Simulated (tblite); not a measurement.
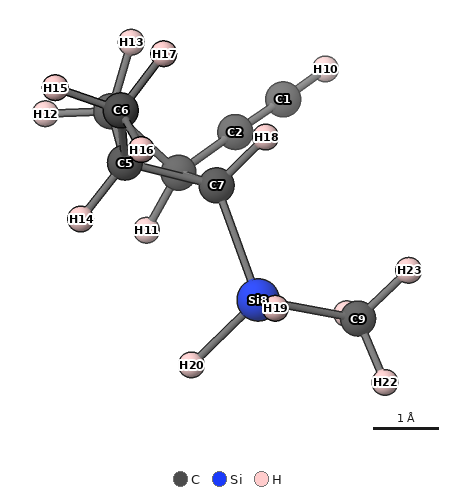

**Figure 1.** The structure as given in the input (ball-and-stick view, seen at a tilt; atoms are numbered from 1 in the order of the input). Bond lengths as drawn: C–C 1.19 to 1.56 Å, C–H 1.07 to 1.11 Å, C–Si 1.84 to 1.92 Å and H–Si 1.48 Å.

# Geometry relaxation of C8H14Si (part 1 of 2)

- system: C8H14Si
- method: GFN2-xTB geometry optimisation, gas phase (tblite 0.8.0)

It belongs to a series of runs on one base structure; here: H on C replaced by ethynyl.

### The input
```
{"job": {"kind": "relax", "xc": "GFN2-xTB", "basis": "xTB"}, "charge": 0, "multiplicity": 1}
C     -1.744100     2.879600    -0.592200
C     -1.329300     1.777400    -0.765300
C     -0.793300     0.433400    -0.951700
C     -1.787700    -0.712200    -0.638700
C     -0.570100    -1.507600    -0.067800
C     -0.847200    -2.383000     1.129700
C      0.086300    -0.116200     0.192400
Si     1.982300    -0.012200    -0.102300
C      2.495900     1.748800     0.006700
H     -2.138800     3.865500    -0.441100
H     -0.368500     0.311900    -1.958500
H     -2.284600    -1.177400    -1.492400
H     -2.554100    -0.477200     0.131800
H     -0.070200    -2.088600    -0.869800
H     -1.474600    -3.225300     0.856300
H      0.090400    -2.774700     1.555000
H     -1.352600    -1.825600     1.929900
H     -0.162500     0.283800     1.185500
H      2.694000    -0.820200     0.918400
H      2.314600    -0.563400    -1.439800
H      1.991900     2.366100    -0.753400
H      3.569800     1.860100    -0.135500
H      2.247700     2.184000     0.995700
```

The first line tells a small driver script what to run in tblite; the rest is the geometry in Å.

Run on 1 CPU thread, shared host.

Command:
```bash
OMP_NUM_THREADS=1 python <driver script> task.json out
```

### Log
```
step      E/eV     max force
  0    -704.82133    1.705
  1    -704.89902    3.991
  2    -704.96934    1.744
  3    -705.01567    0.428
  4    -705.03014    0.233
  5    -705.03817    0.156
  6    -705.03989    0.109
  7    -705.04235    0.117
  8    -705.04427    0.144
  9    -705.04605    0.096
 10    -705.04720    0.098
 11    -705.04817    0.073
 12    -705.04897    0.076
 13    -705.04961    0.066
 14    -705.05010    0.074
 15    -705.05051    0.066
 16    -705.05096    0.063
 17    -705.05149    0.049
 18    -705.05210    0.056
 19    -705.05279    0.065
 20    -705.05357    0.069
 21    -705.05443    0.075
 22    -705.05536    0.066
 23    -705.05630    0.068
 24    -705.05714    0.058
 25    -705.05787    0.056
 26    -705.05856    0.054
 27    -705.05928    0.053
 28    -705.06002    0.076
 29    -705.06073    0.077
 30    -705.06138    0.057
 31    -705.06201    0.052
 32    -705.06273    0.069
 33    -705.06357    0.109
 34    -705.06448    0.107
 35    -705.06539    0.066
 36    -705.06634    0.068
 37    -705.06733    0.070
 38    -705.06817    0.075
 39    -705.06876    0.058
 40    -705.06917    0.064
 41    -705.06961    0.059
 42    -705.07014    0.069
 43    -705.07068    0.062
 44    -705.07109    0.042
 45    -705.07140    0.036
 46    -705.07169    0.037
 47    -705.07198    0.039
 48    -705.07225    0.037
 49    -705.07249    0.034
 50    -705.07274    0.041
 51    -705.07301    0.049
 52    -705.07327    0.034
 53    -705.07351    0.038
 54    -705.07371    0.033
 55    -705.07389    0.040
 56    -705.07406    0.030
 57    -705.07428    0.039
 58    -705.07452    0.044
 59    -705.07481    0.056
 60    -705.07504    0.048
 61    -705.07521    0.021
 62    -705.07534    0.024
 63    -705.07548    0.035
 64    -705.07564    0.044
 65    -705.07578    0.032
 66    -705.07590    0.023
 67    -705.07601    0.022
 68    -705.07612    0.031
 69    -705.07621    0.027
 70    -705.07628    0.018
 71    -705.07636    0.019
 72    -705.07646    0.030
 73    -705.07657    0.037
 74    -705.07667    0.029
 75    -705.07674    0.017
 76    -705.07681    0.020
 77    -705.07688    0.023
 78    -705.07696    0.019
 79    -705.07706    0.024
 80    -705.07716    0.022
 81    -705.07726    0.019
 82    -705.07734    0.020
 83    -705.07741    0.017
 84    -705.07747    0.018
 85    -705.07752    0.018
 86    -705.07756    0.018
 87    -705.07761    0.020
 88    -705.07766    0.019
 89    -705.07771    0.017
 90    -705.07776    0.019
 91    -705.07781    0.020
 92    -705.07784    0.012
 93    -705.07787    0.010
 94    -705.07790    0.018
 95    -705.07794    0.016
 96    -705.07797    0.021
 97    -705.07800    0.012
 98    -705.07803    0.012
 99    -705.07805    0.017
100    -705.07807    0.015
101    -705.07810    0.014
102    -705.07813    0.016
103    -705.07816    0.014
104    -705.07819    0.031
105    -705.07822    0.022
106    -705.07826    0.022
107    -705.07828    0.011
108    -705.07830    0.012
109    -705.07832    0.014
110    -705.07834    0.016
111    -705.07836    0.009
```

### Trajectory as extended XYZ (Å, eV, eV/Å), 10 of the 112 frames kept, from step=0 to step=111
```
23
Properties=species:S:1:pos:R:3:forces:R:3 step=0 energy=-704.82133
C    -1.7441    2.8796   -0.5922   -0.5990   1.4850   0.2430
C    -1.3293    1.7774   -0.7653    0.6640  -1.1920  -0.3590
C    -0.7933    0.4334   -0.9517   -1.2110   0.6930   0.7180
C    -1.7877   -0.7122   -0.6387    0.2030  -0.6830  -0.1990
C    -0.5701   -1.5076   -0.0678   -0.7530   0.7280   0.2510
C    -0.8472   -2.3830    1.1297    0.3360  -0.0980   0.5650
C     0.0863   -0.1162    0.1924    1.3570  -0.7150  -0.6530
Si    1.9823   -0.0122   -0.1023   -0.4720  -1.4190   0.0360
C     2.4959    1.7488    0.0067    0.1390   1.6710   0.3070
H    -2.1388    3.8655   -0.4411    0.3020  -0.7660  -0.1020
H    -0.3685    0.3119   -1.9585    0.0410   0.0840   0.3880
H    -2.2846   -1.1774   -1.4924   -0.0700   0.1120  -0.0040
H    -2.5541   -0.4772    0.1318    0.6910   0.0050  -0.4540
H    -0.0702   -2.0886   -0.8698   -0.1520   0.4380   0.4560
H    -1.4746   -3.2253    0.8563   -0.0540  -0.0790  -0.0360
H     0.0904   -2.7747    1.5550   -0.2780   0.1160  -0.2070
H    -1.3526   -1.8256    1.9299    0.1000  -0.0780  -0.2950
H    -0.1625    0.2838    1.1855   -0.2760  -0.1300  -0.4470
H     2.6940   -0.8202    0.9184   -0.1370   0.0890  -0.1490
H     2.3146   -0.5634   -1.4398   -0.0990   0.0650   0.1920
H     1.9919    2.3661   -0.7534    0.2170  -0.1860   0.3300
H     3.5698    1.8601   -0.1355   -0.1080   0.0580   0.0120
H     2.2477    2.1840    0.9957    0.1580  -0.1980  -0.5910
23
Properties=species:S:1:pos:R:3:forces:R:3 step=12 energy=-705.04897
C    -1.7532    2.8785   -0.5777    0.0330  -0.0680   0.0050
C    -1.3247    1.7710   -0.7379   -0.0190   0.0540  -0.0260
C    -0.8245    0.4373   -0.9310    0.0190   0.0020   0.0420
C    -1.7834   -0.7385   -0.6620    0.0160  -0.0060  -0.0330
C    -0.6001   -1.5036   -0.0544   -0.0030   0.0210   0.0180
C    -0.8539   -2.3812    1.1522    0.0140  -0.0160   0.0290
C     0.1163   -0.1532    0.1552    0.0360   0.0120  -0.0250
Si    1.9927   -0.0404   -0.1071   -0.0410   0.0250  -0.0030
C     2.5075    1.7811    0.0089    0.0010   0.0400   0.0050
H    -2.1225    3.8511   -0.4479   -0.0080   0.0170   0.0280
H    -0.3719    0.3537   -1.9246   -0.0320   0.0220   0.0230
H    -2.2903   -1.1758   -1.5198    0.0120  -0.0130  -0.0320
H    -2.5194   -0.4765    0.0984   -0.0020  -0.0130  -0.0330
H    -0.0837   -2.0837   -0.8247   -0.0290  -0.0160   0.0090
H    -1.4765   -3.2295    0.8749   -0.0180  -0.0160   0.0140
H     0.0890   -2.7594    1.5416    0.0050   0.0020   0.0260
H    -1.3582   -1.8300    1.9438    0.0040   0.0330  -0.0240
H    -0.1747    0.2607    1.1251    0.0170  -0.0240  -0.0050
H     2.6784   -0.8415    0.9169   -0.0120   0.0050  -0.0160
H     2.3084   -0.5791   -1.4399    0.0080   0.0070   0.0160
H     2.0024    2.3853   -0.7410    0.0090  -0.0270   0.0110
H     3.5775    1.8985   -0.1364   -0.0210  -0.0100  -0.0040
H     2.2600    2.2021    0.9805    0.0110  -0.0290  -0.0240
23
Properties=species:S:1:pos:R:3:forces:R:3 step=25 energy=-705.05787
C    -1.7473    2.8782   -0.5280   -0.0280   0.0170   0.0270
C    -1.3393    1.7660   -0.7045    0.0310  -0.0340  -0.0190
C    -0.8289    0.4394   -0.9267   -0.0150  -0.0200  -0.0260
C    -1.7740   -0.7576   -0.7029   -0.0080  -0.0240   0.0030
C    -0.6015   -1.5156   -0.0604   -0.0040  -0.0310   0.0030
C    -0.8651   -2.3535    1.1754   -0.0130   0.0060   0.0100
C     0.1197   -0.1661    0.1395   -0.0200  -0.0190   0.0340
Si    1.9910   -0.0400   -0.1269    0.0420   0.0090   0.0040
C     2.5062    1.7816   -0.0012    0.0070  -0.0070  -0.0050
H    -2.1159    3.8495   -0.3786    0.0100  -0.0270   0.0190
H    -0.3776    0.3885   -1.9219    0.0070   0.0320  -0.0200
H    -2.2227   -1.1968   -1.5922   -0.0070  -0.0020  -0.0130
H    -2.5586   -0.5249    0.0162    0.0180   0.0000   0.0110
H    -0.0911   -2.1256   -0.8104    0.0350   0.0020   0.0110
H    -1.4895   -3.2133    0.9379   -0.0160   0.0290  -0.0260
H     0.0730   -2.7199    1.5879    0.0240   0.0180  -0.0140
H    -1.3658   -1.7657    1.9417   -0.0340   0.0230  -0.0020
H    -0.1558    0.2278    1.1209   -0.0070   0.0530   0.0160
H     2.6622   -0.8427    0.9066    0.0080   0.0100  -0.0310
H     2.3320   -0.5691   -1.4575   -0.0190   0.0030   0.0230
H     1.9972    2.3948   -0.7385   -0.0270  -0.0120  -0.0340
H     3.5736    1.8958   -0.1580    0.0270  -0.0070  -0.0090
H     2.2736    2.1963    0.9746   -0.0120  -0.0190   0.0380
23
Properties=species:S:1:pos:R:3:forces:R:3 step=37 energy=-705.06733
C    -1.7590    2.8408   -0.4279    0.0220  -0.0500  -0.0290
C    -1.3599    1.7408   -0.6854    0.0290   0.0420  -0.0140
C    -0.8238    0.4332   -0.9530    0.0150  -0.0310   0.0240
C    -1.7449   -0.7886   -0.7625    0.0200  -0.0360   0.0180
C    -0.5879   -1.5176   -0.0602   -0.0020  -0.0040   0.0310
C    -0.8988   -2.2990    1.2010    0.0150  -0.0030   0.0080
C     0.1213   -0.1602    0.1273    0.0010  -0.0240  -0.0060
Si    1.9951   -0.0478   -0.1418   -0.0570   0.0160  -0.0100
C     2.5048    1.7698   -0.0152    0.0150   0.0680   0.0060
H    -2.1103    3.8093   -0.2336   -0.0400   0.0010   0.0310
H    -0.3589    0.4262   -1.9434   -0.0050   0.0080   0.0100
H    -2.1445   -1.2425   -1.6688    0.0120   0.0140   0.0250
H    -2.5623   -0.5778   -0.0730    0.0000   0.0190  -0.0370
H    -0.0396   -2.1572   -0.7573   -0.0210   0.0250  -0.0150
H    -1.5233   -3.1638    0.9811   -0.0110   0.0380  -0.0060
H     0.0273   -2.6528    1.6521   -0.0240   0.0180   0.0180
H    -1.4163   -1.6678    1.9224   -0.0060  -0.0440  -0.0150
H    -0.1581    0.2555    1.0999    0.0160  -0.0040  -0.0130
H     2.6902   -0.8503    0.8696    0.0060  -0.0380   0.0340
H     2.3155   -0.5700   -1.4753    0.0060  -0.0300  -0.0550
H     1.9734    2.3802   -0.7397   -0.0100   0.0100  -0.0020
H     3.5676    1.8946   -0.1934    0.0230  -0.0020  -0.0080
H     2.2879    2.1720    0.9700   -0.0030   0.0060   0.0040
23
Properties=species:S:1:pos:R:3:forces:R:3 step=49 energy=-705.07249
C    -1.7687    2.8056   -0.3705   -0.0100  -0.0180   0.0090
C    -1.3512    1.7244   -0.6738   -0.0080   0.0240  -0.0150
C    -0.8030    0.4272   -0.9674   -0.0200   0.0170   0.0090
C    -1.7191   -0.8016   -0.7933   -0.0030   0.0130  -0.0060
C    -0.5813   -1.5151   -0.0472    0.0000  -0.0080  -0.0200
C    -0.9304   -2.2651    1.2217    0.0060  -0.0020  -0.0020
C     0.1343   -0.1606    0.1210   -0.0080   0.0080  -0.0030
Si    2.0030   -0.0479   -0.1642    0.0130  -0.0110   0.0000
C     2.5098    1.7742   -0.0301    0.0030  -0.0110  -0.0040
H    -2.1442    3.7528   -0.1194   -0.0080  -0.0170  -0.0150
H    -0.3345    0.4388   -1.9563    0.0010   0.0070   0.0330
H    -2.0759   -1.2695   -1.7095   -0.0030   0.0100   0.0020
H    -2.5686   -0.5906   -0.1447    0.0090   0.0130  -0.0020
H    -0.0263   -2.1712   -0.7215    0.0140  -0.0290  -0.0020
H    -1.5503   -3.1312    0.9976   -0.0170   0.0060   0.0110
H    -0.0220   -2.6093    1.7120    0.0040   0.0000   0.0170
H    -1.4703   -1.6183    1.9111   -0.0160  -0.0180  -0.0040
H    -0.1377    0.2717    1.0874    0.0000   0.0030   0.0080
H     2.6913   -0.8670    0.8420    0.0170   0.0050   0.0030
H     2.3034   -0.5791   -1.5022    0.0150   0.0140  -0.0090
H     1.9621    2.3888   -0.7393    0.0030  -0.0020   0.0020
H     3.5695    1.9057   -0.2238    0.0030  -0.0030  -0.0050
H     2.3054    2.1641    0.9632    0.0050   0.0000  -0.0070
```

Run time: the GFN2-xTB geometry optimisation behind this (23 atoms in its input) took 1.6 s on one thread of Arm Neoverse N1, with a peak memory of 0.18 GiB. The machine was shared with other jobs, which can slow a run.
